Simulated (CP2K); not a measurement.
# GeSiH6O (SMILES [SiH3][O][GeH3]): PBE/DZVP-MOLOPT-SR-GTH (core potential)

What is the vertical singlet–triplet gap of GeSiH6O at PBE/DZVP-MOLOPT-SR-GTH (core potential)? 

Program for the calculation: CP2K 2026.2.

1 further run of the same task is left out (set aside as unsound or not needed).

## 1. The system as given

The species is GeSiH6O (9 atoms), meant as a singlet with charge 0. SMILES: `[SiH3][O][GeH3]`. The shape is that of a PBE0-D4/def2-TZVP optimisation.

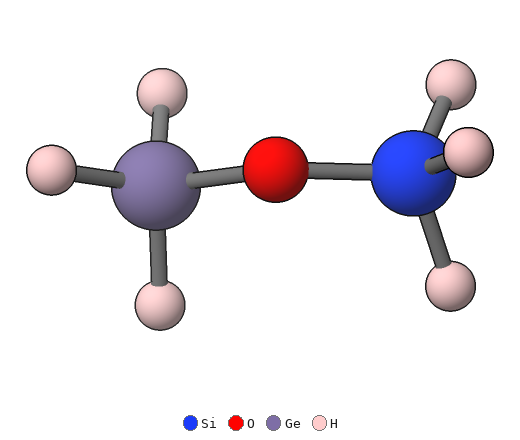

The structure, seen from a chosen angle (silicon blue, oxygen red, germanium purple, hydrogen pink).

## 2. A single-point energy at PBE/DZVP-MOLOPT-SR-GTH (core potential)

qs.inp

```
&global
  project qs
  run_type ENERGY
  print_level MEDIUM
&end global

&force_eval
  method QUICKSTEP
  &dft
    basis_set_file_name BASIS_MOLOPT
    potential_file_name GTH_POTENTIALS
    &qs
      method GPW
      eps_default 1.0E-10
    &end qs
    # real-space grids
    &mgrid
      cutoff 400
      rel_cutoff 50
      ngrids 4
    &end mgrid
    # isolated system
    &poisson
      periodic NONE
      poisson_solver MULTIPOLE
    &end poisson
    # self-consistent field
    &scf
      scf_guess ATOMIC
      eps_scf 1.0E-06
      max_scf 30
      &ot
        minimizer DIIS
        preconditioner FULL_SINGLE_INVERSE
      &end ot
      &outer_scf
        eps_scf 1.0E-06
        max_scf 5
      &end outer_scf
    &end scf
    &xc
      &xc_functional PBE
      &end xc_functional
    &end xc
    # extra output
    &print
      &moments
        periodic F
        reference COM
        max_moment 1
      &end moments
      &mo_cubes
        nlumo 3
        nhomo -1
        write_cube F
      &end mo_cubes
      &hirshfeld OFF
      &end hirshfeld
    &end print
  &end dft
  &subsys
    &cell
      abc 11 11.2 11.2
      periodic NONE
    &end cell
    &coord
      Si    -0.686600     1.033100    -0.921400
      O      0.592700     0.201900    -0.339400
      Ge     0.809800    -1.049500     0.901700
      H     -1.697500     0.113200    -1.514500
      H     -0.195800     1.964800    -1.966700
      H     -1.355600     1.810800     0.159300
      H      2.310800    -1.355600     0.917000
      H     -0.018800    -2.280500     0.498400
      H      0.329300    -0.484400     2.248700
    &end coord
    &topology
      &center_coordinates
      &end center_coordinates
    &end topology
    &kind Si
      basis_set DZVP-MOLOPT-SR-GTH-q4
      potential GTH-PBE-q4
    &end kind
    &kind O
      basis_set DZVP-MOLOPT-SR-GTH-q6
      potential GTH-PBE-q6
    &end kind
    &kind Ge
      basis_set DZVP-MOLOPT-SR-GTH-q4
      potential GTH-PBE-q4
    &end kind
    &kind H
      basis_set DZVP-MOLOPT-SR-GTH-q1
      potential GTH-PBE-q1
    &end kind
  &end subsys
&end force_eval
```

Started as:

```bash
$ OMP_NUM_THREADS=1 cp2k.psmp qs.inp > qs.out
```

Standard output:

```text
CP2K| version string:                                       CP2K version 2026.2
[...]
 GLOBAL| Method name                                                        CP2K
[...]
 GLOBAL| Run type                                                         ENERGY
[...]
 DFT| Spin restricted Kohn-Sham (RKS) calculation                            RKS
 DFT| Multiplicity                                                             1
[...]
 DFT| Charge                                                                   0
[...]
 FUNCTIONAL| PBE:
 QS| Method:                                                                 GPW
[...]
 QS| Density cutoff [a.u.]:                                                200.0
[...]
 QS| Relative density cutoff [a.u.]:                                        25.0
[...]
                             - Atoms:                                          9
[...]
                             - Spherical basis functions:                     69
[...]
 Number of electrons:                                                         20
[...]
     1 OT DIIS     0.80E-01    1.4     0.19663693       -25.3287112745 -2.53E+01
[...]
     3 OT DIIS     0.80E-01    1.4     0.00000070       -27.4007602370 -1.77E-09
  *** SCF run converged in     3 steps ***
[...]
  Overlap energy of the core charge distribution:               0.00000206730711
  Self energy of the core charge distribution:                -68.60540746106375
  Core Hamiltonian energy:                                     19.16041981657507
  Hartree energy:                                              30.06830113549849
  Exchange-correlation energy:                                 -8.02407579533446
  Total energy:                                               -27.40076023701753
[...]
                     Mulliken Population Analysis
 #  Atom  Element  Kind  Atomic population                           Net charge
       1     Si       1          3.962558                              0.037442
       2     O        2          6.621540                             -0.621540
       3     Ge       3          3.793475                              0.206525
       4     H        4          0.950018                              0.049982
       5     H        4          0.945477                              0.054523
       6     H        4          0.950074                              0.049926
       7     H        4          0.923432                              0.076568
       8     H        4          0.926736                              0.073264
       9     H        4          0.926691                              0.073309
 # Total charge                             20.000000                 -0.000000
[...]
  Dipole moment [Debye]
    X=  0.3119872E-01 Y= -0.1159912E+01 Z=  0.1189009E+01  Total=      1.6613584
[...]
 HOMO - LUMO gap [eV] :    5.940597
 ENERGY| Total FORCE_EVAL ( QS ) energy [hartree]            -27.400760237017533
[...]
```

It took 50 s on 1 thread of Arm Neoverse V2, shared host; peak memory 0.97 GiB.

## 3. The triplet, same level

job.inp

```
&force_eval
   method QS
   &dft
      basis_set_file_name BASIS_MOLOPT
      potential_file_name GTH_POTENTIALS
      multiplicity 3
      uks T
      &qs
         method GPW
         eps_default 1.0E-10
      &end
      &mgrid
         cutoff 400
         rel_cutoff 50
         ngrids 4
      &end
      &poisson
         periodic NONE
         poisson_solver MULTIPOLE
      &end
      &scf
         scf_guess ATOMIC
         eps_scf 1.0E-06
         max_scf 30
         &ot
            minimizer DIIS
            preconditioner FULL_ALL
         &end
         &outer_scf
            eps_scf 1.0E-06
            max_scf 5
         &end
      &end
      &xc
         &xc_functional PBE
         &end
      &end
      &print
         &moments
            periodic F
            reference COM
            max_moment 1
         &end
         &mo_cubes
            nlumo 5
            nhomo -1
            write_cube F
         &end
         &hirshfeld OFF
         &end
      &end
   &end
   &subsys
      &cell
         abc 11 11.2 11.2
         periodic NONE
      &end
      &coord
         SCALED T
         Si   0.40970455   0.60633482   0.40514286
         O    0.52600455   0.53212054   0.45710714
         Ge   0.54574091   0.42038839   0.56791964
         H    0.31780455   0.52420089   0.35218750
         H    0.45432273   0.68952232   0.31181250
         H    0.34888636   0.67577232   0.50163393
         H    0.68219545   0.39305804   0.56928571
         H    0.47041364   0.31047768   0.53191071
         H    0.50205909   0.47084375   0.68818750
      &end
      &kind Si
         basis_set DZVP-MOLOPT-SR-GTH-q4
         potential GTH-PBE-q4
      &end
      &kind O
         basis_set DZVP-MOLOPT-SR-GTH-q6
         potential GTH-PBE-q6
      &end
      &kind Ge
         basis_set DZVP-MOLOPT-SR-GTH-q4
         potential GTH-PBE-q4
      &end
      &kind H
         basis_set DZVP-MOLOPT-SR-GTH-q1
         potential GTH-PBE-q1
      &end
   &end
&end
&global
   project_name job
   run_type ENERGY
   print_level MEDIUM
&end
```

Started as:

```bash
$ OMP_NUM_THREADS=1 cp2k.psmp job.inp > job.out
```

Standard output, cut to the lines that bear on the results:

```text
CP2K| version string:                                       CP2K version 2026.2
[...]
 GLOBAL| Method name                                                        CP2K
[...]
 GLOBAL| Run type                                                         ENERGY
[...]
 DFT| Spin unrestricted (spin-polarized) Kohn-Sham calculation               UKS
 DFT| Multiplicity                                                             3
[...]
 DFT| Charge                                                                   0
[...]
 FUNCTIONAL| PBE:
 QS| Method:                                                                 GPW
[...]
 QS| Density cutoff [a.u.]:                                                200.0
[...]
 QS| Relative density cutoff [a.u.]:                                        25.0
[...]
                             - Atoms:                                          9
[...]
                             - Spherical basis functions:                     69
[...]
 Number of electrons:                                                         11
[...]
     1 OT DIIS     0.15E+00    2.3     0.11388782       -25.4409427054 -2.54E+01
[...]
    13 OT DIIS     0.15E+00    2.6     0.00000097       -27.1867658012 -1.90E-09
  *** SCF run converged in    13 steps ***
[...]
  Overlap energy of the core charge distribution:               0.00000206730796
  Self energy of the core charge distribution:                -68.60540746106375
  Core Hamiltonian energy:                                     19.15047202739179
  Hartree energy:                                              30.19403615712596
  Exchange-correlation energy:                                 -7.92586859193129
  Total energy:                                               -27.18676580116933
[...]
                     Mulliken Population Analysis
 #  Atom  Element  Kind  Atomic population (alpha,beta) Net charge  Spin moment
       1     Si       1         2.345611     1.786742    -0.132353     0.558868
       2     O        2         3.331515     2.918855    -0.250370     0.412660
       3     Ge       3         2.327528     1.752376    -0.079903     0.575152
       4     H        4         0.528626     0.398742     0.072632     0.129884
[...]
  Dipole moment [Debye]
    X= -0.2155696E+00 Y= -0.8710471E+00 Z=  0.9203099E+00  Total=      1.2853652
[...]
 HOMO - LUMO gap [eV] :    0.331853
 ENERGY| Total FORCE_EVAL ( QS ) energy [hartree]            -27.186765801169329
[...]
```

Run time: 1.9 min. Hardware: 1 thread of Arm Neoverse V2, shared host; peak memory 1.2 GiB.

## 4. Outcome

Level: PBE/DZVP-MOLOPT-SR-GTH (core potential).

| quantity | value |
| --- | --- |
| singlet: total energy | -27.40076 Eh |
| singlet: dipole moment | 1.66 D |
| singlet: HOMO energy | -6.78 eV |
| singlet: LUMO energy | -0.84 eV |
| singlet: HOMO–LUMO gap | 5.94 eV |
| triplet: total energy | -27.18677 Eh |
| triplet: dipole moment | 1.29 D |
| triplet: HOMO energy (highest over α and β) | -1.58 eV |
| triplet: ⟨S²⟩ | 2.004 |
| vertical energy of the triplet above the singlet | 5.823 eV |

At this shape the triplet lies 5.82 eV (562 kJ/mol) above the singlet.
